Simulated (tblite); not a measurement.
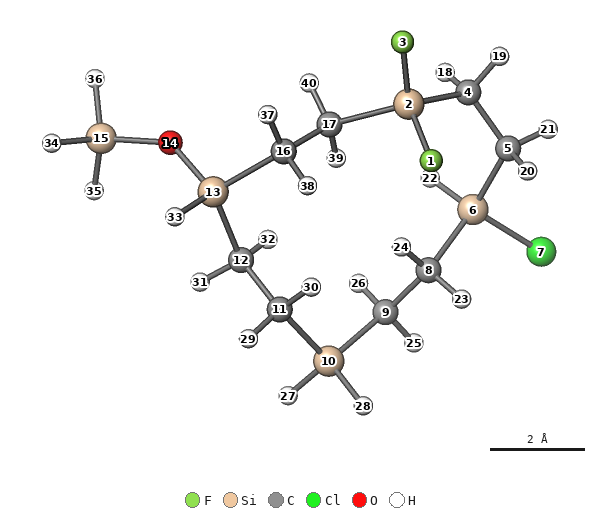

*The input geometry (ball-and-stick view, seen at a tilt; atoms are numbered from 1 in the order of the input).*

**Run report: C₈H₂₃ClF₂OSi₅, geometry relaxation (part 1 of 3)**

The run: geometry relaxation of C₈H₂₃ClF₂OSi₅. Method and program: GFN2-xTB geometry optimisation, gas phase (tblite 0.8.0).

The run did not end well.

### Log
```
step      E/eV     max force
  0   -1519.42320    1.039
  1   -1519.50512    0.417
  2   -1519.54522    0.378
  3   -1519.57763    0.403
  4   -1519.61527    0.477
  5   -1519.64348    0.369
  6   -1519.66669    0.296
  7   -1519.68295    0.222
  8   -1519.69298    0.220
  9   -1519.69822    0.164
 10   -1519.70188    0.169
 11   -1519.70583    0.170
 12   -1519.71022    0.201
 13   -1519.71397    0.131
 14   -1519.71666    0.097
 15   -1519.71916    0.119
 16   -1519.72218    0.193
 17   -1519.72561    0.195
 18   -1519.72878    0.117
 19   -1519.73130    0.084
 20   -1519.73343    0.116
 21   -1519.73559    0.158
 22   -1519.73769    0.136
 23   -1519.73939    0.066
 24   -1519.74077    0.062
 25   -1519.74228    0.097
 26   -1519.74434    0.146
 27   -1519.74682    0.152
 28   -1519.74906    0.103
 29   -1519.75066    0.062
 30   -1519.75187    0.060
 31   -1519.75304    0.082
 32   -1519.75419    0.089
 33   -1519.75515    0.064
 34   -1519.75590    0.051
 35   -1519.75654    0.077
 36   -1519.75712    0.075
 37   -1519.75763    0.048
 38   -1519.75809    0.036
 39   -1519.75809    0.036
 40   -1519.75831    0.031
 41   -1519.75876    0.032
 42   -1519.75890    0.033
 43   -1519.75938    0.029
 44   -1519.75968    0.035
 45   -1519.76006    0.031
 46   -1519.76040    0.028
 47   -1519.76078    0.033
 48   -1519.76115    0.036
 49   -1519.76151    0.036
 50   -1519.76187    0.036
 51   -1519.76220    0.032
 52   -1519.76250    0.030
 53   -1519.76278    0.031
 54   -1519.76305    0.037
 55   -1519.76331    0.027
 56   -1519.76356    0.034
 57   -1519.76381    0.032
 58   -1519.76410    0.040
 59   -1519.76442    0.041
 60   -1519.76471    0.031
 61   -1519.76495    0.035
 62   -1519.76519    0.033
 63   -1519.76546    0.035
 64   -1519.76575    0.031
 65   -1519.76600    0.027
 66   -1519.76622    0.033
 67   -1519.76643    0.037
 68   -1519.76666    0.038
 69   -1519.76691    0.035
 70   -1519.76719    0.033
 71   -1519.76754    0.039
 72   -1519.76802    0.049
 73   -1519.76861    0.050
 74   -1519.76922    0.040
 75   -1519.76975    0.043
 76   -1519.77022    0.050
 77   -1519.77070    0.047
 78   -1519.77123    0.040
 79   -1519.77179    0.039
 80   -1519.77231    0.051
 81   -1519.77272    0.053
 82   -1519.77299    0.036
 83   -1519.77319    0.029
 84   -1519.77336    0.029
 85   -1519.77354    0.035
 86   -1519.77374    0.037
 87   -1519.77393    0.024
 88   -1519.77412    0.024
 89   -1519.77432    0.041
 90   -1519.77456    0.047
 91   -1519.77483    0.042
 92   -1519.77509    0.034
 93   -1519.77533    0.025
 94   -1519.77555    0.037
 95   -1519.77574    0.038
 96   -1519.77597    0.028
 97   -1519.77622    0.027
 98   -1519.77649    0.040
 99   -1519.77679    0.045
100   -1519.77707    0.032
101   -1519.77729    0.027
102   -1519.77749    0.030
103   -1519.77772    0.048
104   -1519.77801    0.052
105   -1519.77834    0.039
106   -1519.77867    0.044
107   -1519.77900    0.040
108   -1519.77931    0.045
109   -1519.77957    0.039
110   -1519.77976    0.025
111   -1519.77995    0.025
112   -1519.78018    0.040
113   -1519.78049    0.053
114   -1519.78078    0.055
115   -1519.78098    0.063
116   -1519.78124    0.032
117   -1519.78150    0.031
118   -1519.78172    0.036
119   -1519.78197    0.035
120   -1519.78216    0.027
121   -1519.78229    0.018
122   -1519.78240    0.019
123   -1519.78254    0.022
124   -1519.78269    0.026
125   -1519.78283    0.024
126   -1519.78297    0.023
127   -1519.78313    0.054
128   -1519.78333    0.047
129   -1519.78358    0.034
130   -1519.78372    0.023
131   -1519.78388    0.026
132   -1519.78406    0.027
133   -1519.78427    0.025
134   -1519.78446    0.037
135   -1519.78456    0.039
136   -1519.78476    0.029
137   -1519.78491    0.025
138   -1519.78515    0.017
139   -1519.78525    0.017
140   -1519.78544    0.026
141   -1519.78560    0.028
142   -1519.78581    0.024
143   -1519.78594    0.023
144   -1519.78607    0.018
145   -1519.78621    0.025
146   -1519.78638    0.027
147   -1519.78657    0.049
148   -1519.78677    0.045
149   -1519.78702    0.042
150   -1519.78741    0.039
151   -1519.78783    0.036
152   -1519.78827    0.038
153   -1519.78862    0.038
154   -1519.78881    0.071
155   -1519.78919    0.045
156   -1519.78966    0.040
157   -1519.79031    0.043
158   -1519.79077    0.033
159   -1519.79106    0.033
160   -1519.79135    0.028
161   -1519.79161    0.033
162   -1519.79186    0.027
163   -1519.79203    0.026
164   -1519.79214    0.016
165   -1519.79223    0.022
166   -1519.79232    0.018
167   -1519.79241    0.014
168   -1519.79247    0.014
169   -1519.79252    0.014
170   -1519.79257    0.015
171   -1519.79262    0.011
172   -1519.79267    0.010
173   -1519.79272    0.013
174   -1519.79277    0.016
175   -1519.79283    0.013
176   -1519.79287    0.011
177   -1519.79292    0.012
178   -1519.79297    0.013
179   -1519.79302    0.016
180   -1519.79308    0.011
181   -1519.79313    0.014
182   -1519.79318    0.014
183   -1519.79323    0.015
184   -1519.79329    0.016
185   -1519.79335    0.012
186   -1519.79340    0.013
187   -1519.79344    0.013
188   -1519.79347    0.014
189   -1519.79351    0.015
190   -1519.79354    0.010
191   -1519.79356    0.009
192   -1519.79359    0.012
193   -1519.79361    0.015
194   -1519.79364    0.014
195   -1519.79366    0.009
196   -1519.79367    0.008
197   -1519.79369    0.007
198   -1519.79370    0.007
199   -1519.79371    0.005
200   -1519.79372    0.005
201   -1519.79373    0.006
202   -1519.79374    0.006
203   -1519.79375    0.006
204   -1519.79376    0.006
205   -1519.79377    0.006
206   -1519.79378    0.007
207   -1519.79380    0.007
208   -1519.79381    0.006
209   -1519.79382    0.007
210   -1519.79384    0.011
211   -1519.79386    0.012
212   -1519.79388    0.007
213   -1519.79391    0.009
214   -1519.79393    0.009
215   -1519.79396    0.014
216   -1519.79398    0.012
217   -1519.79400    0.007
218   -1519.79402    0.006
219   -1519.79403    0.010
220   -1519.79406    0.012
221   -1519.79408    0.008
222   -1519.79409    0.006
223   -1519.79410    0.005
224   -1519.79411    0.008
225   -1519.79413    0.009
226   -1519.79415    0.006
227   -1519.79416    0.006
228   -1519.79417    0.006
229   -1519.79418    0.007
230   -1519.79419    0.007
231   -1519.79420    0.006
232   -1519.79421    0.006
233   -1519.79422    0.006
234   -1519.79423    0.008
235   -1519.79424    0.008
236   -1519.79425    0.009
237   -1519.79427    0.008
238   -1519.79428    0.007
239   -1519.79430    0.009
240   -1519.79432    0.009
241   -1519.79434    0.011
242   -1519.79437    0.012
243   -1519.79439    0.010
244   -1519.79441    0.011
245   -1519.79444    0.010
246   -1519.79446    0.009
247   -1519.79449    0.009
248   -1519.79451    0.012
249   -1519.79454    0.014
250   -1519.79458    0.012
251   -1519.79461    0.012
252   -1519.79464    0.010
253   -1519.79467    0.013
254   -1519.79471    0.016
255   -1519.79475    0.013
256   -1519.79480    0.014
257   -1519.79483    0.016
258   -1519.79487    0.015
259   -1519.79491    0.016
260   -1519.79495    0.015
261   -1519.79498    0.011
262   -1519.79501    0.010
263   -1519.79504    0.008
264   -1519.79508    0.011
265   -1519.79510    0.010
266   -1519.79513    0.010
267   -1519.79516    0.010
268   -1519.79519    0.010
269   -1519.79521    0.009
270   -1519.79522    0.006
271   -1519.79523    0.006
272   -1519.79525    0.007
273   -1519.79526    0.007
274   -1519.79527    0.008
275   -1519.79528    0.008
276   -1519.79529    0.005
277   -1519.79530    0.007
278   -1519.79531    0.006
279   -1519.79532    0.006
280   -1519.79533    0.006
281   -1519.79534    0.007
282   -1519.79535    0.008
283   -1519.79536    0.007
284   -1519.79538    0.006
285   -1519.79538    0.005
286   -1519.79539    0.005
287   -1519.79540    0.005
288   -1519.79541    0.006
289   -1519.79542    0.006
290   -1519.79543    0.006
291   -1519.79544    0.005
292   -1519.79544    0.005
293   -1519.79545    0.007
294   -1519.79546    0.007
295   -1519.79547    0.006
296   -1519.79548    0.006
297   -1519.79549    0.005
298   -1519.79550    0.007
299   -1519.79551    0.008
300   -1519.79553    0.007
301   -1519.79554    0.007
302   -1519.79556    0.008
303   -1519.79558    0.011
304   -1519.79561    0.013
305   -1519.79564    0.012
306   -1519.79568    0.013
307   -1519.79572    0.010
308   -1519.79576    0.014
309   -1519.79580    0.014
310   -1519.79586    0.017
311   -1519.79591    0.018
312   -1519.79596    0.015
313   -1519.79600    0.013
314   -1519.79603    0.011
315   -1519.79606    0.013
316   -1519.79609    0.011
317   -1519.79612    0.010
318   -1519.79615    0.010
319   -1519.79618    0.012
320   -1519.79621    0.012
321   -1519.79624    0.012
322   -1519.79628    0.013
323   -1519.79631    0.013
324   -1519.79636    0.014
325   -1519.79641    0.015
326   -1519.79646    0.016
327   -1519.79651    0.014
328   -1519.79656    0.013
329   -1519.79660    0.015
330   -1519.79665    0.021
331   -1519.79671    0.018
332   -1519.79680    0.013
333   -1519.79684    0.016
334   -1519.79692    0.019
335   -1519.79698    0.019
336   -1519.79705    0.019
337   -1519.79713    0.017
338   -1519.79718    0.025
339   -1519.79727    0.015
340   -1519.79732    0.014
341   -1519.79741    0.017
342   -1519.79751    0.025
343   -1519.79767    0.034
344   -1519.79781    0.028
345   -1519.79793    0.018
346   -1519.79800    0.016
347   -1519.79808    0.024
348   -1519.79818    0.022
349   -1519.79828    0.012
350   -1519.79833    0.013
351   -1519.79840    0.016
352   -1519.79850    0.019
353   -1519.79860    0.017
354   -1519.79869    0.015
355   -1519.79876    0.018
356   -1519.79882    0.017
357   -1519.79889    0.017
358   -1519.79898    0.014
359   -1519.79907    0.015
360   -1519.79919    0.025
361   -1519.79934    0.030
362   -1519.79947    0.024
363   -1519.79958    0.019
364   -1519.79966    0.024
365   -1519.79976    0.022
366   -1519.79986    0.016
367   -1519.79994    0.015
368   -1519.80001    0.018
369   -1519.80010    0.024
370   -1519.80019    0.024
371   -1519.80030    0.019
372   -1519.80040    0.016
373   -1519.80049    0.016
374   -1519.80056    0.016
375   -1519.80061    0.024
376   -1519.80067    0.020
377   -1519.80075    0.016
378   -1519.80084    0.018
379   -1519.80092    0.015
380   -1519.80101    0.017
381   -1519.80111    0.020
382   -1519.80120    0.021
383   -1519.80129    0.015
384   -1519.80137    0.016
385   -1519.80143    0.020
386   -1519.80150    0.018
387   -1519.80159    0.015
388   -1519.80171    0.019
389   -1519.80179    0.020
390   -1519.80192    0.025
391   -1519.80203    0.022
392   -1519.80216    0.020
393   -1519.80228    0.019
394   -1519.80240    0.022
395   -1519.80249    0.022
396   -1519.80257    0.019
397   -1519.80263    0.016
398   -1519.80269    0.014
399   -1519.80280    0.020
400   -1519.80289    0.021
401   -1519.80301    0.021
402   -1519.80309    0.016
403   -1519.80316    0.013
404   -1519.80322    0.012
405   -1519.80328    0.018
406   -1519.80335    0.020
407   -1519.80340    0.014
408   -1519.80345    0.014
409   -1519.80349    0.011
410   -1519.80354    0.014
411   -1519.80358    0.012
412   -1519.80362    0.011
413   -1519.80366    0.012
414   -1519.80371    0.013
415   -1519.80376    0.016
416   -1519.80381    0.014
417   -1519.80386    0.012
418   -1519.80391    0.013
419   -1519.80398    0.013
420   -1519.80405    0.016
421   -1519.80412    0.017
422   -1519.80417    0.019
423   -1519.80422    0.014
424   -1519.80427    0.011
425   -1519.80436    0.015
426   -1519.80441    0.014
427   -1519.80448    0.015
428   -1519.80453    0.012
429   -1519.80460    0.012
430   -1519.80466    0.015
431   -1519.80473    0.014
432   -1519.80480    0.016
433   -1519.80486    0.016
434   -1519.80493    0.015
435   -1519.80500    0.020
436   -1519.80507    0.015
437   -1519.80514    0.012
438   -1519.80523    0.016
439   -1519.80530    0.017
440   -1519.80541    0.014
441   -1519.80549    0.018
442   -1519.80557    0.018
443   -1519.80565    0.020
444   -1519.80573    0.015
445   -1519.80580    0.014
446   -1519.80586    0.018
447   -1519.80592    0.018
448   -1519.80600    0.016
449   -1519.80612    0.015
450   -1519.80618    0.015
451   -1519.80627    0.012
452   -1519.80635    0.013
453   -1519.80644    0.015
454   -1519.80653    0.017
455   -1519.80661    0.016
456   -1519.80669    0.013
457   -1519.80676    0.014
458   -1519.80682    0.013
459   -1519.80688    0.013
460   -1519.80693    0.018
461   -1519.80699    0.018
462   -1519.80708    0.013
463   -1519.80714    0.013
464   -1519.80720    0.014
465   -1519.80726    0.017
466   -1519.80733    0.017
467   -1519.80738    0.013
468   -1519.80744    0.011
469   -1519.80749    0.013
470   -1519.80753    0.015
471   -1519.80758    0.015
472   -1519.80764    0.013
473   -1519.80770    0.012
474   -1519.80775    0.012
475   -1519.80780    0.012
476   -1519.80785    0.013
477   -1519.80789    0.013
478   -1519.80794    0.015
479   -1519.80798    0.011
480   -1519.80802    0.010
481   -1519.80805    0.009
482   -1519.80808    0.011
483   -1519.80812    0.012
484   -1519.80815    0.010
485   -1519.80819    0.012
486   -1519.80823    0.012
487   -1519.80828    0.014
488   -1519.80832    0.012
489   -1519.80836    0.010
490   -1519.80840    0.012
491   -1519.80845    0.013
492   -1519.80849    0.010
493   -1519.80853    0.010
494   -1519.80856    0.009
495   -1519.80859    0.010
496   -1519.80863    0.011
497   -1519.80866    0.010
498   -1519.80869    0.008
499   -1519.80872    0.008
500   -1519.80874    0.009
501   -1519.80877    0.010
502   -1519.80879    0.009
503   -1519.80881    0.007
504   -1519.80883    0.007
505   -1519.80885    0.009
506   -1519.80888    0.013
507   -1519.80891    0.012
508   -1519.80893    0.009
509   -1519.80895    0.007
510   -1519.80897    0.009
511   -1519.80899    0.011
512   -1519.80902    0.011
513   -1519.80904    0.009
514   -1519.80907    0.011
515   -1519.80910    0.012
516   -1519.80913    0.014
517   -1519.80916    0.009
518   -1519.80917    0.006
519   -1519.80918    0.007
520   -1519.80920    0.011
521   -1519.80922    0.012
522   -1519.80924    0.009
523   -1519.80925    0.007
524   -1519.80927    0.008
525   -1519.80929    0.010
526   -1519.80931    0.009
527   -1519.80932    0.007
528   -1519.80934    0.006
529   -1519.80935    0.006
530   -1519.80936    0.005
531   -1519.80937    0.005
532   -1519.80937    0.005
533   -1519.80938    0.005
534   -1519.80939    0.006
535   -1519.80940    0.007
536   -1519.80941    0.008
537   -1519.80942    0.006
538   -1519.80943    0.005
539   -1519.80944    0.005
```

### Trajectory as extended XYZ (Å, eV, eV/Å), 12 frames, from step=0 to step=539
```
40
Properties=species:S:1:pos:R:3:forces:R:3 step=0 energy=-1519.42320
F    -0.0826    2.2866   -2.3770    0.1650   0.1510  -0.4550
Si   -0.0921    2.8965   -0.8990    0.0500  -0.6450   0.5250
F     0.7395    4.2638   -0.8593    0.0900   0.2010  -0.3300
C    -1.8716    3.2268   -0.4184   -0.3840   0.0140   0.4540
C    -2.9772    2.3821   -1.0800   -0.2380   0.7970  -0.3800
Si   -3.2498    0.6188   -0.5011   -0.2490  -0.3440   0.9480
Cl   -5.1916    0.0835   -0.8424    0.2180   0.0890   0.0350
C    -2.1134   -0.6176   -1.3390    0.0570  -0.6060  -0.1140
C    -2.0407   -2.0113   -0.6764   -0.5280   0.3510   0.3230
Si   -0.6508   -3.1262   -1.2803    0.1270  -0.5410  -0.3470
C     1.0060   -2.2447   -1.0631    0.4220   0.0990   0.0840
C     1.3531   -1.8545    0.3861    0.0360   0.0260   0.1880
Si    2.6783   -0.5009    0.5798    0.4070  -0.1810  -0.1280
O     3.0152   -0.1852    2.1639    0.2160  -0.4520   0.1260
Si    3.7564   -0.8879    3.4629    0.0970  -0.1470  -0.1460
C     2.0715    1.0639   -0.3066    0.2850   0.1860  -0.3940
C     0.7639    1.6571    0.2319   -0.1560  -0.2240   0.2680
H    -1.9647    3.1501    0.6812   -0.0650   0.0400  -0.4480
H    -2.0607    4.2724   -0.6621   -0.1400   0.1100   0.0300
H    -2.8281    2.3778   -2.1688    0.0080   0.1160   0.2120
H    -3.9259    2.9174   -0.9062    0.2240  -0.1040  -0.1320
H    -3.0212    0.5763    0.9696   -0.1180  -0.0150  -0.2210
H    -2.4281   -0.7270   -2.3758    0.0260  -0.1750  -0.1330
H    -1.1261   -0.1882   -1.3803    0.4400   0.0940  -0.0080
H    -2.9942   -2.5326   -0.8199    0.0750   0.1920   0.0570
H    -1.9268   -1.8982    0.4122   -0.1140   0.0920  -0.2280
H    -0.6451   -4.3841   -0.5058   -0.0560   0.1100  -0.0650
H    -0.8494   -3.4300   -2.7182    0.0400   0.0290   0.2060
H     1.8047   -2.8828   -1.4655   -0.1170   0.2550   0.1320
H     0.9795   -1.3561   -1.6978    0.1490   0.0330   0.0910
H     1.6973   -2.7410    0.9305   -0.2460   0.0450  -0.0950
H     0.4663   -1.4805    0.9131   -0.0250  -0.2620  -0.1300
H     3.9254   -0.9643   -0.0914   -0.1950   0.1370   0.2360
H     5.2027   -1.0928    3.1700   -0.4770   0.1130  -0.0250
H     3.1261   -2.2065    3.7241    0.0950   0.3340  -0.1350
H     3.6098   -0.0230    4.6491   -0.1270   0.0140  -0.4190
H     2.8666    1.8191   -0.2721   -0.2560  -0.0220  -0.0260
H     1.9655    0.8066   -1.3808   -0.0380   0.1420   0.5650
H     0.0481    0.8440    0.4267    0.2320   0.1370   0.0180
H     0.9475    2.1323    1.2037    0.0690  -0.1900  -0.1400
```

Run time: the GFN2-xTB geometry optimisation behind this (40 atoms in its input) lasted 17 s of wall time on one thread of Arm Neoverse V1. The host was shared with other jobs.
